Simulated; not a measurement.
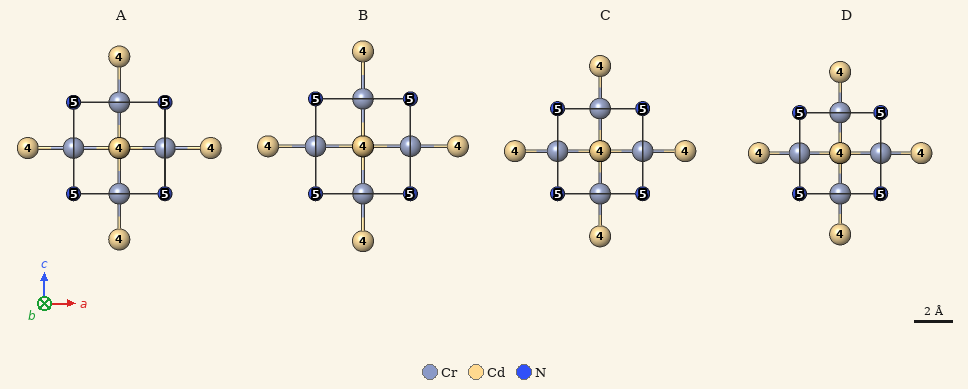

4 geometries from one relaxation of solid Cr3CdN (a generated structure, set up in Pm-3m) (coarse preliminary run), in shuffled order. A ball-and-stick model of the cell of the calculation, seen along the b axis.

Level of theory: DFT PBE, scalar-relativistic, plane waves, PAW. (plane-wave cutoff 420 eV; k-point mesh 4 × 4 × 4; occupations gaussian; smearing width 0.1 eV; collinear spin; cell and atoms relaxed; force threshold 0.04 eV/Å; at most 70 steps)

Q: Put them in the order of the run, from the start to the converged end.

A: D, C, A, B. They are steps 0, 1, 3, 8, at +3.925 eV per cell of the calculation, +1.708 eV per cell of the calculation, +0.474 eV per cell of the calculation relative to the last. Over 6 accepted moves (8 points after the start) the energy falls by 3.925 eV per cell of the calculation. All forces vanish by symmetry, so only the cell relaxes. The pressure goes from 38.45 to 0.09 GPa. At 2 points the geometry stayed and the basis and grid were re-selected for the new cell (energy shift of 0.305 eV per cell of the calculation at most each time). The atoms keep their places relative to the cell (all moves are under 0.005 Å). The drawn cell changes as follows: a = b = c 4.372 → 5.110 Å (+16.9 %); the volume changes by +59.7 %. Among the contacts that change: Cd–Cr 2.186 → 2.555 Å. The space group stays Pm-3m (No. 221). The run took 22 s on 1 thread of AMD EPYC 9R45 96-Core Processor (Zen 5), with other jobs on the host, peak memory 0.5 GiB.
